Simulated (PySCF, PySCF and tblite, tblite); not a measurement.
# C₅H₁₀O₃: conformers and averaged spectra

Aim: find the conformers of C₅H₁₀O₃ (`COC1OCCCO1`), weigh them, and average their properties.

Programs: PySCF 2.14.0 with density-fitted response routines of our own, and tblite 0.8.0. All values are computed, except where a source is named. Atoms count from 0 throughout.

## 1. The starting structure

18 atoms, charge 0, multiplicity 1; geometry from: MMFF94s geometry.

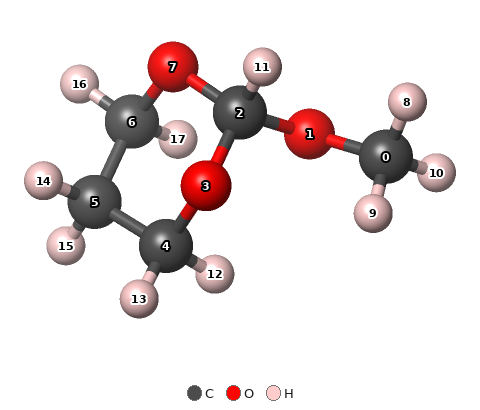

The starting geometry (carbon dark grey, oxygen red, hydrogen pink), atoms numbered.

## 2. GFN2-xTB relaxation, conformer 1

What the job is given:

```
{"job": {"xc": "GFN2-xTB", "basis": "xTB", "kind": "relax"}, "charge": 0, "multiplicity": 1}
C      2.620200    -0.223900    -0.217400
O      1.387600     0.463100    -0.485600
C      0.597400     0.555400     0.699800
O      0.051200    -0.690600     1.094100
C     -0.884500    -1.197900     0.160300
C     -2.000200    -0.189500    -0.075700
C     -1.384400     1.153100    -0.447200
O     -0.427500     1.545900     0.541900
H      3.212200     0.319100     0.524600
H      2.420300    -1.244400     0.130400
H      3.178000    -0.271100    -1.150400
H      1.209800     0.917200     1.522100
H     -0.372400    -1.438000    -0.773200
H     -1.293200    -2.130500     0.544500
H     -2.556400    -0.061500     0.865800
H     -2.692600    -0.532500    -0.832600
H     -2.162300     1.922000    -0.479800
H     -0.911900     1.110400    -1.431100
```

The run is started by

```bash
> OMP_NUM_THREADS=1 python ens_run.py task.json out
```

One launch serves the whole session.

What it wrote:

```text
step      E/eV     max force
  0    -762.19479    1.548
  1    -762.27063    0.702
  2    -762.29186    0.339
  3    -762.30515    0.324
  4    -762.32306    0.308
  5    -762.33098    0.208
  6    -762.33523    0.147
  7    -762.33721    0.095
  8    -762.33857    0.096
  9    -762.33921    0.063
 10    -762.33959    0.043
 11    -762.33992    0.057
 12    -762.34026    0.052
 13    -762.34050    0.039
 14    -762.34050    0.039
 15    -762.34059    0.036
 16    -762.34081    0.033
 17    -762.34092    0.042
 18    -762.34117    0.037
 19    -762.34134    0.030
 20    -762.34152    0.039
 21    -762.34170    0.039
 22    -762.34193    0.038
 23    -762.34214    0.035
 24    -762.34230    0.026
 25    -762.34241    0.024
 26    -762.34249    0.021
 27    -762.34256    0.020
 28    -762.34261    0.017
 29    -762.34267    0.019
 30    -762.34271    0.019
 31    -762.34274    0.011
 32    -762.34276    0.013
 33    -762.34278    0.014
 34    -762.34281    0.013
 35    -762.34284    0.013
 36    -762.34288    0.014
 37    -762.34291    0.013
 38    -762.34294    0.012
 39    -762.34296    0.010
 40    -762.34297    0.009
 41    -762.34298    0.008
 42    -762.34299    0.008
 43    -762.34299    0.008
 44    -762.34300    0.008
 45    -762.34301    0.007
 46    -762.34303    0.009
 47    -762.34304    0.009
 48    -762.34305    0.008
 49    -762.34305    0.007
 50    -762.34306    0.006
 51    -762.34307    0.005
 52    -762.34307    0.005
 53    -762.34307    0.006
 54    -762.34308    0.005
 55    -762.34308    0.006
 56    -762.34308    0.005
 57    -762.34309    0.005
 58    -762.34309    0.005
 59    -762.34310    0.006
 60    -762.34310    0.006
 61    -762.34310    0.005
 62    -762.34310    0.004
```

Hardware: 1 thread of Arm Neoverse V2, shared host.

Relaxing gained 0.148 eV and moved the atoms by 0.05 Å on average (rms).

**GFN2-xTB relaxation, conformer 2**

What the job is given:

```
{"job": {"xc": "GFN2-xTB", "basis": "xTB", "kind": "relax"}, "charge": 0, "multiplicity": 1}
C      2.676500     0.321300     0.543900
O      2.087100     0.378200    -0.761100
C      0.690500     0.166900    -0.724400
O      0.032900     1.208500     0.004900
C     -1.381300     1.063400    -0.045200
C     -1.804100    -0.303400     0.454200
C     -1.032400    -1.370300    -0.303800
O      0.370800    -1.119000    -0.218200
H      2.521100    -0.658700     1.008700
H      3.740400     0.486500     0.447800
H      2.261500     1.110800     1.185300
H      0.357700     0.228200    -1.774100
H     -1.830700     1.852300     0.575400
H     -1.710500     1.225900    -1.086900
H     -2.882500    -0.437800     0.360700
H     -1.539900    -0.372100     1.531900
H     -1.337700    -1.411400    -1.349000
H     -1.227900    -2.362900     0.138300
```

What it wrote:

```text
step      E/eV     max force
  0    -762.10192    1.801
  1    -762.17078    0.844
  2    -762.19550    0.455
  3    -762.21140    0.357
  4    -762.22612    0.349
  5    -762.23442    0.248
  6    -762.24005    0.200
  7    -762.24261    0.109
  8    -762.24381    0.060
  9    -762.24437    0.057
 10    -762.24475    0.050
 11    -762.24508    0.042
 12    -762.24536    0.042
 13    -762.24554    0.029
 14    -762.24554    0.029
 15    -762.24561    0.022
 16    -762.24575    0.019
 17    -762.24580    0.018
 18    -762.24590    0.017
 19    -762.24595    0.017
 20    -762.24600    0.016
 21    -762.24604    0.018
 22    -762.24607    0.012
 23    -762.24609    0.011
 24    -762.24610    0.010
 25    -762.24611    0.009
 26    -762.24612    0.009
 27    -762.24612    0.005
 28    -762.24612    0.006
 29    -762.24613    0.005
 30    -762.24613    0.005
 31    -762.24613    0.004
 32    -762.24614    0.004
```

Relaxing gained 0.144 eV and moved the atoms by 0.04 Å on average (rms).

## 3. GFN2-xTB relaxation, conformer 3

What the job is given:

```
{"job": {"xc": "GFN2-xTB", "basis": "xTB", "kind": "relax"}, "charge": 0, "multiplicity": 1}
C      2.592100     0.140900    -0.425900
O      1.357900     0.623000     0.111600
C      0.573200    -0.450500     0.635100
O      0.109700    -1.304700    -0.416100
C     -1.222100    -1.037700    -0.822800
C     -1.554500     0.440100    -0.759300
C     -1.345900     0.932700     0.666200
O     -0.501200     0.063200     1.426200
H      2.404900    -0.518000    -1.278100
H      3.155100     1.004100    -0.769800
H      3.169000    -0.380300     0.334000
H      1.176200    -1.054300     1.308500
H     -1.333000    -1.400000    -1.846300
H     -1.903800    -1.619400    -0.208000
H     -2.571400     0.659100    -1.096400
H     -0.874200     0.994200    -1.406800
H     -2.307800     0.975600     1.194500
H     -0.933100     1.938300     0.683600
```

What it wrote:

```text
step      E/eV     max force
  0    -762.03734    1.838
  1    -762.13146    0.696
  2    -762.15249    0.384
  3    -762.16375    0.332
  4    -762.17844    0.299
  5    -762.18552    0.190
  6    -762.18924    0.117
  7    -762.19094    0.089
  8    -762.19229    0.085
  9    -762.19314    0.074
 10    -762.19369    0.053
 11    -762.19417    0.067
 12    -762.19465    0.069
 13    -762.19504    0.050
 14    -762.19534    0.042
 15    -762.19563    0.050
 16    -762.19599    0.056
 17    -762.19643    0.056
 18    -762.19690    0.055
 19    -762.19733    0.052
 20    -762.19772    0.046
 21    -762.19811    0.052
 22    -762.19856    0.051
 23    -762.19909    0.052
 24    -762.19960    0.057
 25    -762.20002    0.047
 26    -762.20037    0.043
 27    -762.20069    0.040
 28    -762.20100    0.049
 29    -762.20124    0.036
 30    -762.20124    0.036
 31    -762.20133    0.022
 32    -762.20146    0.019
 33    -762.20150    0.019
 34    -762.20157    0.014
 35    -762.20161    0.014
 36    -762.20166    0.015
 37    -762.20171    0.019
 38    -762.20175    0.018
 39    -762.20180    0.018
 40    -762.20187    0.016
 41    -762.20195    0.026
 42    -762.20205    0.032
 43    -762.20217    0.027
 44    -762.20230    0.025
 45    -762.20244    0.025
 46    -762.20258    0.027
 47    -762.20273    0.033
 48    -762.20288    0.034
 49    -762.20305    0.029
 50    -762.20321    0.031
 51    -762.20334    0.033
 52    -762.20346    0.026
 53    -762.20358    0.025
 54    -762.20370    0.023
 55    -762.20379    0.019
 56    -762.20384    0.016
 57    -762.20389    0.016
 58    -762.20393    0.014
 59    -762.20397    0.013
 60    -762.20400    0.013
 61    -762.20403    0.012
 62    -762.20405    0.012
 63    -762.20408    0.009
 64    -762.20409    0.009
 65    -762.20410    0.010
 66    -762.20412    0.009
 67    -762.20414    0.010
 68    -762.20415    0.010
 69    -762.20416    0.008
 70    -762.20418    0.009
 71    -762.20419    0.007
 72    -762.20419    0.007
 73    -762.20420    0.006
 74    -762.20420    0.005
 75    -762.20421    0.006
 76    -762.20421    0.007
 77    -762.20422    0.005
 78    -762.20422    0.004
```

The energy fell by 0.167 eV, and the atoms moved 0.10 Å (root mean square).

GFN2-xTB relaxation, conformer 4:

What the job is given:

```
{"job": {"xc": "GFN2-xTB", "basis": "xTB", "kind": "relax"}, "charge": 0, "multiplicity": 1}
C     -2.798000    -0.241700     0.636300
O     -1.581800     0.203400     1.183100
C     -0.644100     0.594900     0.188800
O     -0.213500    -0.520700    -0.586300
C      0.845200    -1.198300     0.102400
C      2.057900    -0.287000     0.126200
C      1.628400     1.172200     0.085200
O      0.420200     1.322100     0.813800
H     -3.273500     0.559900     0.062200
H     -2.663900    -1.121800     0.010900
H     -3.478000    -0.513800     1.456600
H     -1.151200     1.291000    -0.501500
H      0.523300    -1.479400     1.115500
H      1.081600    -2.121200    -0.447300
H      2.723600    -0.477800    -0.717700
H      2.638300    -0.497700     1.047600
H      1.488100     1.521400    -0.938300
H      2.388700     1.800900     0.548000
```

What it wrote:

```text
step      E/eV     max force
  0    -761.90072    1.352
  1    -761.97915    0.601
  2    -762.00785    0.417
  3    -762.02985    0.408
  4    -762.05662    0.582
  5    -762.07289    0.413
  6    -762.08050    0.151
  7    -762.08431    0.155
  8    -762.08683    0.141
  9    -762.08817    0.078
 10    -762.08895    0.091
 11    -762.08961    0.078
 12    -762.09024    0.071
 13    -762.09074    0.054
 14    -762.09113    0.054
 15    -762.09152    0.056
 16    -762.09193    0.053
 17    -762.09231    0.053
 18    -762.09264    0.040
 19    -762.09300    0.046
 20    -762.09346    0.066
 21    -762.09397    0.063
 22    -762.09444    0.047
 23    -762.09483    0.044
 24    -762.09519    0.055
 25    -762.09556    0.065
 26    -762.09586    0.051
 27    -762.09607    0.029
 28    -762.09607    0.029
 29    -762.09614    0.026
 30    -762.09628    0.018
 31    -762.09630    0.017
 32    -762.09640    0.021
 33    -762.09645    0.020
 34    -762.09652    0.018
 35    -762.09658    0.017
 36    -762.09663    0.017
 37    -762.09666    0.014
 38    -762.09670    0.017
 39    -762.09674    0.016
 40    -762.09678    0.014
 41    -762.09682    0.015
 42    -762.09686    0.017
 43    -762.09691    0.025
 44    -762.09698    0.030
 45    -762.09705    0.030
 46    -762.09712    0.024
 47    -762.09721    0.024
 48    -762.09733    0.031
 49    -762.09749    0.036
 50    -762.09767    0.030
 51    -762.09785    0.032
 52    -762.09803    0.037
 53    -762.09822    0.033
 54    -762.09844    0.036
 55    -762.09867    0.037
 56    -762.09891    0.039
 57    -762.09912    0.049
 58    -762.09930    0.045
 59    -762.09943    0.032
 60    -762.09955    0.028
 61    -762.09967    0.031
 62    -762.09980    0.032
 63    -762.09994    0.034
 64    -762.10009    0.034
 65    -762.10027    0.041
 66    -762.10048    0.049
 67    -762.10071    0.042
 68    -762.10096    0.026
 69    -762.10109    0.027
 70    -762.10124    0.026
 71    -762.10139    0.027
 72    -762.10151    0.021
 73    -762.10159    0.027
 74    -762.10164    0.021
 75    -762.10171    0.019
 76    -762.10184    0.029
 77    -762.10198    0.026
 78    -762.10220    0.031
 79    -762.10246    0.037
 80    -762.10284    0.048
 81    -762.10263    0.154
 82    -762.10369    0.120
 83    -762.10440    0.111
 84    -762.10372    0.124
 85    -762.10682    0.083
 86    -762.10776    0.170
 87    -762.10990    0.107
 88    -762.11386    0.260
 89    -762.11736    0.144
 90    -762.11994    0.185
 91    -762.12173    0.118
 92    -762.12455    0.113
 93    -762.12691    0.095
 94    -762.12910    0.111
 95    -762.13037    0.128
 96    -762.13291    0.129
 97    -762.13515    0.090
 98    -762.13813    0.125
 99    -762.13995    0.132
100    -762.14255    0.167
101    -762.14592    0.169
102    -762.14968    0.200
103    -762.15389    0.190
104    -762.15783    0.152
105    -762.16375    0.145
106    -762.16736    0.153
107    -762.17109    0.172
108    -762.17336    0.143
109    -762.17561    0.111
110    -762.17733    0.097
111    -762.17874    0.055
112    -762.17942    0.048
113    -762.17989    0.033
114    -762.18021    0.031
115    -762.18044    0.031
116    -762.18059    0.026
117    -762.18070    0.021
118    -762.18078    0.019
119    -762.18085    0.015
120    -762.18090    0.016
121    -762.18094    0.018
122    -762.18099    0.019
123    -762.18106    0.017
124    -762.18113    0.018
125    -762.18124    0.026
126    -762.18137    0.034
127    -762.18155    0.033
128    -762.18176    0.032
129    -762.18198    0.032
130    -762.18217    0.025
131    -762.18232    0.029
132    -762.18245    0.029
133    -762.18254    0.019
134    -762.18259    0.012
135    -762.18262    0.010
136    -762.18263    0.009
137    -762.18265    0.009
138    -762.18266    0.008
139    -762.18267    0.008
140    -762.18268    0.007
141    -762.18269    0.007
142    -762.18270    0.006
143    -762.18270    0.006
144    -762.18271    0.005
145    -762.18272    0.005
146    -762.18272    0.004
147    -762.18272    0.003
```

Relaxing gained 0.282 eV and moved the atoms by 0.81 Å on average (rms).

## 4. DFT optimisation, start 1: PBE0-D3(BJ)/def2-SVP

What the job is given:

```
{"job": {"kind": "geom", "xc": "PBE0", "basis": "def2-SVP", "d3": "d3bj", "grid": 1, "maxiter": 40}, "charge": 0, "multiplicity": 1}
C      2.581778    -0.214438    -0.228640
O      1.357375     0.455749    -0.431585
C      0.569286     0.553671     0.721107
O      0.053623    -0.683592     1.100727
C     -0.880488    -1.195498     0.156004
C     -2.007050    -0.189571    -0.072694
C     -1.357787     1.138188    -0.459910
O     -0.397639     1.514648     0.524023
H      3.205112     0.329642     0.489173
H      2.418186    -1.231699     0.139474
H      3.072178    -0.242996    -1.199005
H      1.174690     0.891491     1.579575
H     -0.366426    -1.404200    -0.792016
H     -1.243842    -2.129177     0.587781
H     -2.568911    -0.060228     0.853722
H     -2.675630    -0.535778    -0.859539
H     -2.078461     1.956609    -0.481971
H     -0.864752     1.053496    -1.435742
```

What it wrote:

```text
step      E/eV     max force
  0    -11467.73408   0.9434
  1    -11467.77381   0.2215
  2    -11467.77255   0.1703
  3    -11467.77591   0.0511
  4    -11467.77622   0.0220
```

It took 48 s on 1 thread of Arm Neoverse V2, shared host; peak memory 0.65 GiB.

Gain 0.042 eV; displacement 0.06 Å root mean square.

## 5. DFT optimisation, start 2: PBE0-D3(BJ)/def2-SVP

What the job is given:

```
{"job": {"kind": "geom", "xc": "PBE0", "basis": "def2-SVP", "d3": "d3bj", "grid": 1, "maxiter": 40}, "charge": 0, "multiplicity": 1}
C      2.644438     0.318518     0.559815
O      2.030503     0.362475    -0.725832
C      0.681782     0.170596    -0.722775
O      0.043743     1.179467     0.010499
C     -1.363664     1.061841    -0.046087
C     -1.807014    -0.304551     0.477970
C     -1.019176    -1.364695    -0.292471
O      0.367158    -1.098771    -0.220537
H      2.492964    -0.659000     1.021364
H      3.702127     0.489797     0.376739
H      2.239225     1.101937     1.202905
H      0.360099     0.232972    -1.787804
H     -1.752392     1.879895     0.562039
H     -1.699162     1.190444    -1.087490
H     -2.877861    -0.442378     0.337495
H     -1.566228    -0.378143     1.539113
H     -1.334937    -1.372713    -1.347870
H     -1.150364    -2.361372     0.131270
```

What it wrote:

```text
step      E/eV     max force
  0    -11467.70418   0.9291
  1    -11467.74101   0.1324
  2    -11467.74219   0.0362
  3    -11467.74226   0.0130
```

Wall time 37 s (1 thread of Arm Neoverse V2, shared host); peak memory 0.65 GiB.

The energy fell by 0.038 eV, and the atoms moved 0.03 Å (root mean square).

## 6. DFT optimisation, start 3: PBE0-D3(BJ)/def2-SVP

What the job is given:

```
{"job": {"kind": "geom", "xc": "PBE0", "basis": "def2-SVP", "d3": "d3bj", "grid": 1, "maxiter": 40}, "charge": 0, "multiplicity": 1}
C      2.521133     0.144577    -0.466983
O      1.302885     0.574070     0.098901
C      0.543045    -0.461502     0.657835
O      0.083307    -1.341996    -0.328173
C     -1.213016    -1.020206    -0.821248
C     -1.460451     0.483508    -0.775351
C     -1.346858     0.926335     0.686009
O     -0.463701     0.071261     1.418630
H      2.346810    -0.592453    -1.256031
H      2.989522     1.034307    -0.881504
H      3.168627    -0.296602     0.298928
H      1.172125    -1.066738     1.335988
H     -1.249081    -1.410277    -1.840589
H     -1.962941    -1.539328    -0.208088
H     -2.446387     0.718431    -1.173265
H     -0.701133     0.985264    -1.376503
H     -2.305259     0.839026     1.203974
H     -0.987386     1.958639     0.757892
```

What it wrote:

```text
step      E/eV     max force
  0    -11467.58303   0.8192
  1    -11467.61770   0.2250
  2    -11467.61540   0.1775
  3    -11467.62063   0.0276
  4    -11467.62093   0.0859
  5    -11467.62124   0.0395
  6    -11467.62136   0.0145
```

Wall time 75 s (1 thread of Arm Neoverse V2, shared host); peak memory 0.66 GiB.

Gain 0.038 eV; displacement 0.07 Å root mean square.

## 7. DFT optimisation, start 4: PBE0-D3(BJ)/def2-SVP

What the job is given:

```
{"job": {"kind": "geom", "xc": "PBE0", "basis": "def2-SVP", "d3": "d3bj", "grid": 1, "maxiter": 40}, "charge": 0, "multiplicity": 1}
C     -2.404871    -0.251565     1.046568
O     -1.127663     0.345929     1.052120
C     -0.665197     0.710094    -0.220790
O     -0.288162    -0.388838    -0.974512
C      0.767696    -1.157433    -0.390822
C      1.613547    -0.316885     0.566832
C      1.649544     1.103651     0.020069
O      0.335367     1.650572    -0.072561
H     -3.158253     0.448798     0.669168
H     -2.416209    -1.154570     0.428024
H     -2.621841    -0.506740     2.081255
H     -1.478818     1.193407    -0.791773
H      0.337276    -2.025222     0.124301
H      1.363997    -1.506962    -1.238441
H      2.620264    -0.725054     0.642087
H      1.153724    -0.298607     1.555786
H      2.101085     1.107513    -0.982400
H      2.209755     1.778230     0.670461
```

What it wrote:

```text
step      E/eV     max force
  0    -11467.55892   0.8212
  1    -11467.60154   0.1861
  2    -11467.60342   0.0729
  3    -11467.60389   0.1010
  4    -11467.60342   0.1569
  5    -11467.60373   0.1024
  6    -11467.60467   0.0334
  7    -11467.60455   0.0210
```

Wall time 87 s (1 thread of Arm Neoverse V2, shared host); peak memory 0.65 GiB.

Gain 0.046 eV; displacement 0.12 Å root mean square.

(Continued in part 2 of 4.)
